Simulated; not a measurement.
# Band structure of AlN

A single layer of AlN with a hexagonal cell, flat, a = 3.127 Å in the plane. The plot shows bands computed with PBE (a plane-wave cutoff of 420 eV and 12 × 12 × 1 k-points). Dots are the computed points. Zero is the top of the valence band.

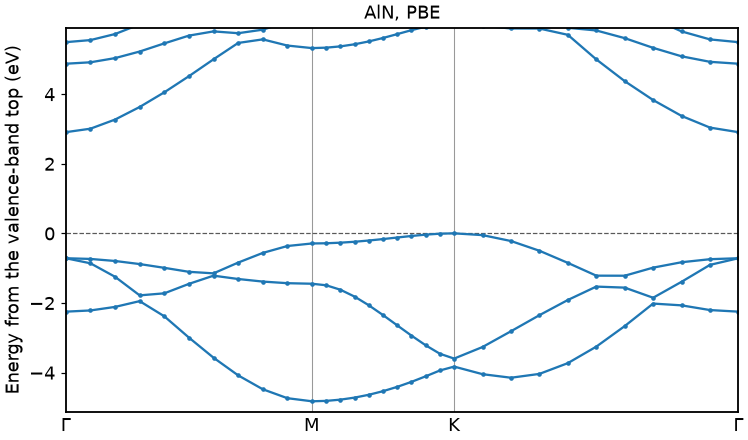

Along this path the valence-band top lies at K and the conduction-band bottom at Γ. That makes an indirect gap of 2.91 eV. Vertical transitions start at 3.62 eV, at Γ. The top valence bands (3 of them) reach down to −4.8 eV. Gaps from PBE tend to fall short of measured ones, often by a third or more.

Cost of the run (SCF and bands, PBE, AlN, 2 atoms, k-mesh 12×12×1, cutoff 420 eV): 10 s of wall time on 12 threads of Arm Neoverse V2, shared host.
